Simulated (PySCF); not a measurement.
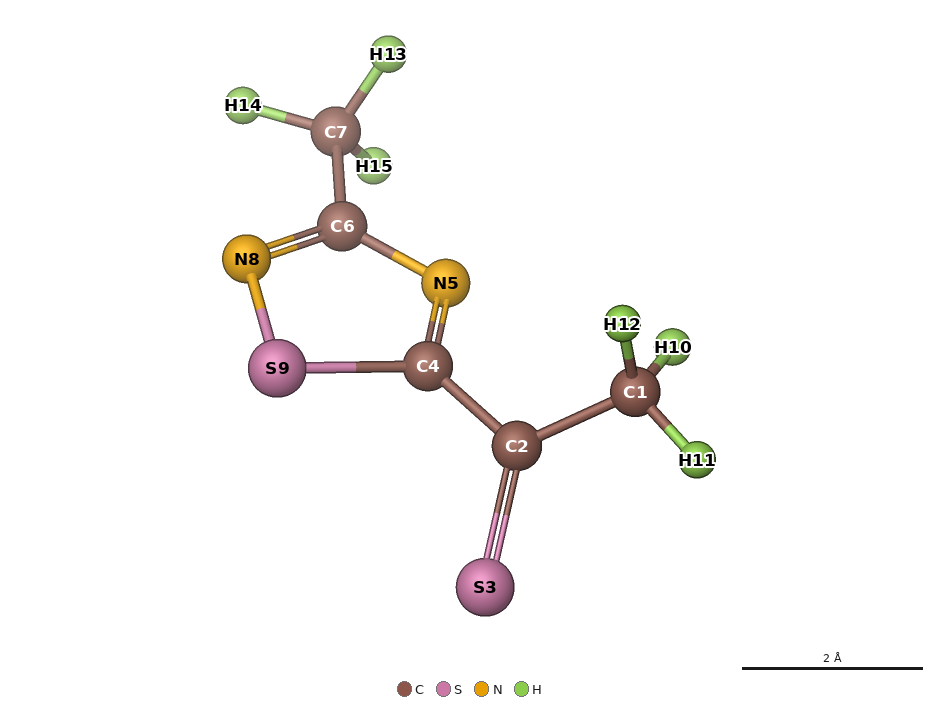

Orthographic view. Atoms fade into the background with distance from the viewer. Geometry: an image of a reaction path computed with GFN2-xTB, not a minimum.

Write a MOL file (V2000) with the atoms in numerical order, bonds sorted by atom number with the orders drawn, and coordinates in the frame of the picture: x right, y up, z towards the viewer, origin at the mean position.

```
C5H6N2S2
                    3D

 15 15  0  0  0  0  0  0  0  0999 V2000
    2.0900   -1.0100    1.3100 C   0  0  0  0  0  0  0  0  0  0  0  0
    0.7800   -1.6100    0.9800 C   0  0  0  0  0  0  0  0  0  0  0  0
    0.4200   -3.1900    1.2200 S   0  0  0  0  0  0  0  0  0  0  0  0
   -0.2200   -0.7300    0.4400 C   0  0  0  0  0  0  0  0  0  0  0  0
   -0.0200    0.2000   -0.4500 N   0  0  0  0  0  0  0  0  0  0  0  0
   -1.1700    0.8300   -0.7300 C   0  0  0  0  0  0  0  0  0  0  0  0
   -1.2400    1.8900   -1.7700 C   0  0  0  0  0  0  0  0  0  0  0  0
   -2.2400    0.4700   -0.0600 N   0  0  0  0  0  0  0  0  0  0  0  0
   -1.8900   -0.7500    0.9500 S   0  0  0  0  0  0  0  0  0  0  0  0
    2.5100   -0.5100    0.4400 H   0  0  0  0  0  0  0  0  0  0  0  0
    2.7800   -1.7700    1.6700 H   0  0  0  0  0  0  0  0  0  0  0  0
    1.9500   -0.2500    2.0800 H   0  0  0  0  0  0  0  0  0  0  0  0
   -0.6600    2.7500   -1.4600 H   0  0  0  0  0  0  0  0  0  0  0  0
   -2.2800    2.1800   -1.9200 H   0  0  0  0  0  0  0  0  0  0  0  0
   -0.8200    1.5100   -2.7000 H   0  0  0  0  0  0  0  0  0  0  0  0
  1  2  1  0
  1 10  1  0
  1 11  1  0
  1 12  1  0
  2  3  2  0
  2  4  1  0
  4  5  2  0
  4  9  1  0
  5  6  1  0
  6  7  1  0
  6  8  2  0
  7 13  1  0
  7 14  1  0
  7 15  1  0
  8  9  1  0
M  END
```

The PBE0/pcSseg-1 NMR shielding run behind this (15 atoms in its input) took 27 s on one thread of Arm Neoverse V2, with a peak memory of 0.92 GiB. The host was shared with other jobs.
